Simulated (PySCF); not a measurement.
# C6H8SSi: NMR shielding calculation

C6H8SSi, computed with GIAO wB97X/pcSseg-1 NMR shielding, non-relativistic, gas phase (PySCF 2.14.0).

The geometry comes from this level: GFN2-xTB. It belongs to a series of runs on one base structure; here: wB97X/pcSseg-1; grid level 1. Figures and captions count atoms from 1; the log counts them from 0 in places.

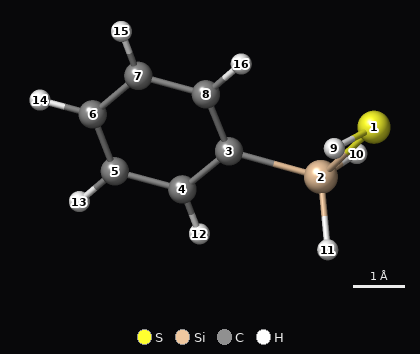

Fig. 1: The input geometry (ball-and-stick view, seen at a tilt; atoms are numbered from 1 in the order of the input).

The input:
```
{"job": {"kind": "nmr", "xc": "wB97X", "basis": "pcSseg-1", "pop": false, "grid": 1}, "charge": 0, "multiplicity": 1}
S      3.486632     0.695304     0.029071
Si     2.072335    -0.912322    -0.206502
C      0.318114    -0.280877     0.066605
C     -0.710472    -1.192108     0.294085
C     -2.013806    -0.766948     0.468402
C     -2.314821     0.584461     0.416088
C     -1.305235     1.504703     0.192995
C     -0.002222     1.073605     0.019767
H      3.112591     1.055829     1.247499
H      2.304969    -1.354927    -1.574297
H      2.410859    -1.938268     0.777562
H     -0.481221    -2.247418     0.334545
H     -2.798330    -1.488579     0.644300
H     -3.333555     0.917549     0.550381
H     -1.533471     2.559864     0.151435
H      0.780033     1.799077    -0.155860
```

The first line tells a small driver script what to run in PySCF; the rest is the geometry in Å.

Launch command:
```bash
OMP_NUM_THREADS=1 python <driver script> task.json out
```

Log:
```
final grid: 63584 points
cycle   1  E = -920.9950837788  dE =  1.567e+00  |g| = 3.363e-01  |ddm| = 3.899e+00
cycle   2  E = -921.0295182889  dE = -3.443e-02  |g| = 1.777e-01  |ddm| = 8.574e-01
cycle   3  E = -921.0371468123  dE = -7.629e-03  |g| = 3.983e-02  |ddm| = 2.633e-01
cycle   4  E = -921.0375726832  dE = -4.259e-04  |g| = 1.244e-02  |ddm| = 9.791e-02
cycle   5  E = -921.0376119668  dE = -3.928e-05  |g| = 5.384e-03  |ddm| = 2.086e-02
cycle   6  E = -921.0376200881  dE = -8.121e-06  |g| = 1.022e-03  |ddm| = 6.991e-03
cycle   7  E = -921.0376204998  dE = -4.117e-07  |g| = 3.641e-04  |ddm| = 2.481e-03
cycle   8  E = -921.0376205462  dE = -4.640e-08  |g| = 8.381e-05  |ddm| = 6.154e-04
cycle   9  E = -921.0376205498  dE = -3.582e-09  |g| = 3.417e-05  |ddm| = 2.277e-04
cycle  10  E = -921.0376205502  dE = -4.275e-10  |g| = 1.097e-05  |ddm| = 5.735e-05
converged SCF energy = -921.0376205502

GIAO shielding tensors (ppm)
atom      isotropic    diamagn.    paramagn.     s11        s22        s33       span
  0 S      774.104    1057.540    -283.436    671.883    714.390    936.038    264.155
  1 Si     391.412     880.345    -488.932    328.992    412.389    432.856    103.863
  2 C       52.127     261.152    -209.025    -48.517     13.156    191.743    240.261
  3 C       48.476     254.192    -205.716    -71.487     38.579    178.338    249.825
  4 C       55.314     254.497    -199.182    -59.365     43.212    182.097    241.462
  5 C       51.479     255.524    -204.045    -63.441     35.808    182.068    245.509
  6 C       54.085     254.688    -200.603    -61.978     42.346    181.887    243.866
  7 C       47.257     253.810    -206.553    -72.493     30.059    184.206    256.699
  8 H       31.737      31.986      -0.249     24.234     28.259     42.717     18.483
  9 H       26.676      28.697      -2.020     22.548     25.365     32.115      9.567
 10 H       26.445      28.965      -2.520     21.067     25.973     32.295     11.228
 11 H       24.033      32.492      -8.460     19.909     23.132     29.056      9.147
 12 H       24.122      30.076      -5.954     20.589     24.675     27.102      6.513
 13 H       24.046      29.653      -5.607     20.719     24.541     26.878      6.158
 14 H       24.031      30.816      -6.785     20.424     24.255     27.415      6.991
 15 H       23.636      33.807     -10.172     18.545     22.006     30.356     11.811
```

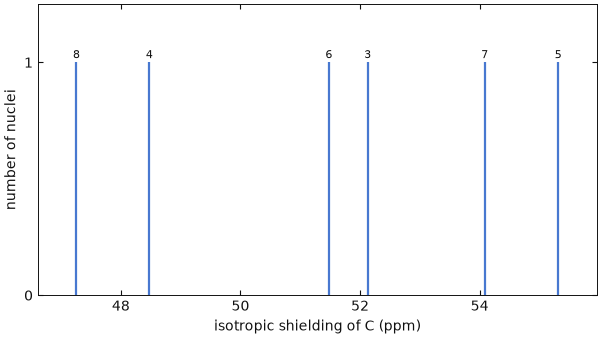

Fig. 2: Isotropic shieldings of the carbon nuclei in this fixed geometry, labelled by atom number; shielding grows to the right, so chemical shift grows to the left. The least shielded is C8 (47.3 ppm), the most shielded C5 (55.3 ppm).

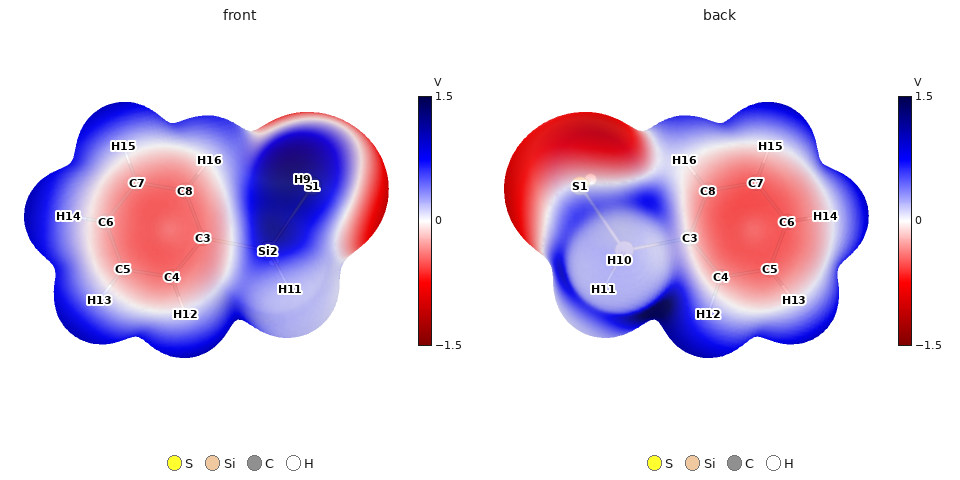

Fig. 3: The molecular electrostatic potential painted on the density surface at 0.002 e/bohr³, seen at a tilt and from behind; red is negative and blue positive.

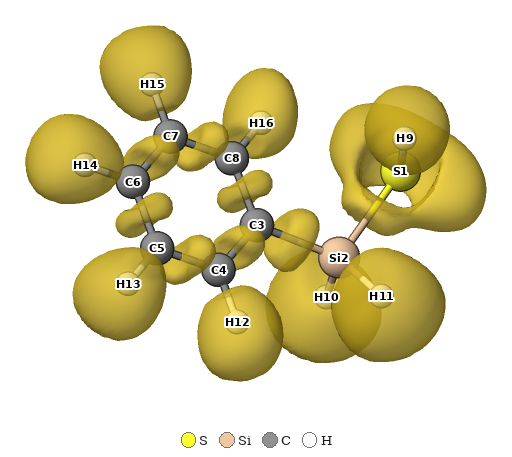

Fig. 4: Isosurface of the electron localisation function at 0.8 (yellow), seen at a tilt. Core shells and regions of very low density are left out. Profiles from the grid: C–C (1.38 Å): the ELF peaks at about 0.95 between the atoms, as expected for localised, shared-pair bonding.

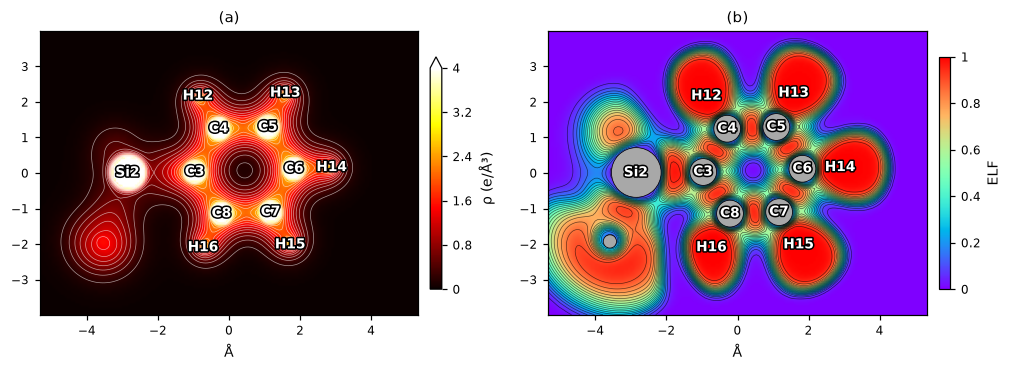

Fig. 5: (a) electron density; (b) ELF on the plane of atoms C4, C5 and C6. Grey discs, where drawn, cover atomic cores. Atoms in the plane: Si, C and H. C–Si (1.88 Å): ρ is about 0.96 e/Å³ halfway; the ELF peaks at about 1 between the atoms, which marks localised, shared-pair bonding.

Summary:

- outcome: converged
- total energy: −921.037621 hartree
- HOMO: −9.67 eV
- LUMO: 1.20 eV
- dipole moment: 2.35 D
- isotropic shielding, S: 774.1 ppm
- isotropic shielding, Si: 391.4 ppm
- isotropic shielding, C: 47.3 to 55.3 ppm
- isotropic shielding, H: 23.6 to 31.7 ppm
- hardware: 1 CPU thread, shared host
- wall time: 36 s
- peak memory: 1.1 GiB

Remarks:

Settings chosen away from the usual ones: wB97X/pcSseg-1; grid level 1.

Hardware: one thread of Arm Neoverse V1. The machine was shared with other jobs.
